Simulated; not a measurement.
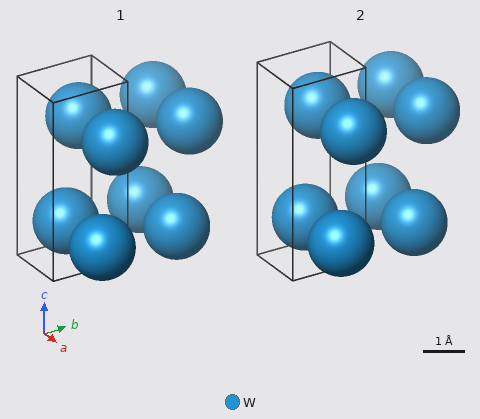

Two geometries of solid W (built on the hcp type) (coarse preliminary run), drawn at one scale. One is the start of a relaxation, the other its converged end. A spheres-only model of the cell of the calculation, repeated 2 × 2 × 1 with one cell outlined, seen slightly off an axis.

Level of theory: DFT PBE, scalar-relativistic, plane waves, PAW. (plane-wave cutoff 600 eV; k-point mesh 8 × 8 × 4; occupations gaussian; smearing width 0.05 eV; no spin polarisation; cell and atoms relaxed; force threshold 0.03 eV/Å; at most 60 steps)

### Which geometry has the lower energy?

Structure 2 is the relaxed one. The atoms keep their places relative to the cell (all moves are under 0.005 Å). Cell: a = b 2.815 → 2.770 Å (−1.6 %), c 4.598 → 4.956 Å (+7.8 %). Volume +4.3 %. Among the contacts that change: W–W 2.815 → 2.949 Å, W–W 2.815 → 2.770 Å. The space group stays P6_3/mmc (No. 194). Over 5 accepted moves (7 points after the start) the energy falls by 90.4 meV per atom. All forces vanish by symmetry, so only the cell relaxes. The pressure goes from 11.15 to 0.01 GPa. The line search rejected the trial step at point 3 of the run. The SCF was repeated once at an unchanged geometry on a basis and grid sized afresh for the cell, which shifted the energy by less than 0.05 meV per atom at most.

Timing: the PBE cell relaxation behind this (2 atoms in its input) took 6.5 s (wall time) on 2 threads (processor not recorded). The program was a development build.
